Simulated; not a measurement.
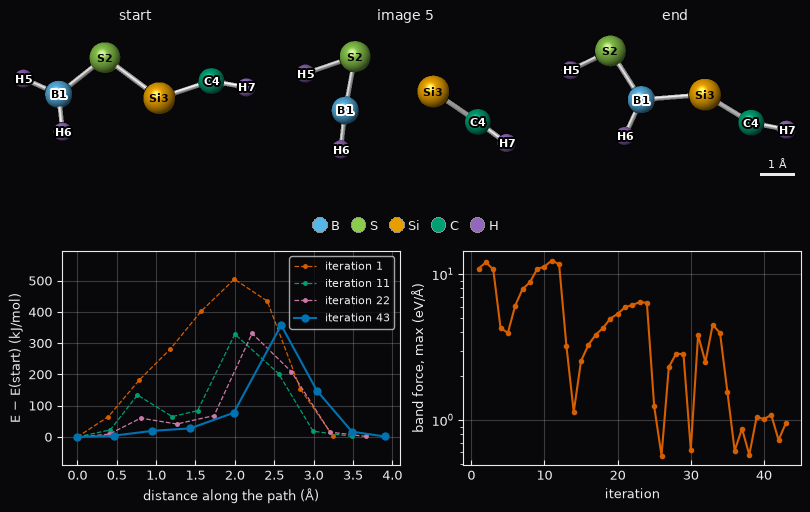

NEB run on CH$_{3}$BSSi. Images are numbered from 0 (start) to 8 (end). The plot follows the band through its iterations. A ball-and-stick model, seen at a tilt.

All numbers below come from RKS PBE0-D4/def2-SVP. Run with 7 movable images; climbing image; force threshold 0.03 eV/Å; iteration limit 43; optimiser L-BFGS; starting path through a guess of the saddle point.

How did the profile develop, and is the result final?

Answer. The result isn't final. The band hadn't converged when the run stopped after 43 iterations. The largest component of the band force went from 11 to 0.95 eV/Å. The barrier read from it is provisional: over the last two iterations the highest image moved from 359.3 kJ/mol to 357.9 kJ/mol. The first iteration put the highest image at 505.0 kJ/mol. The barrier is about 357.9 kJ/mol in both directions, with image 5 at the top; the ends have nearly the same energy.

Cost: 13 min on 1 thread of Arm Neoverse V1, on a shared host, peak memory 0.16 GiB.
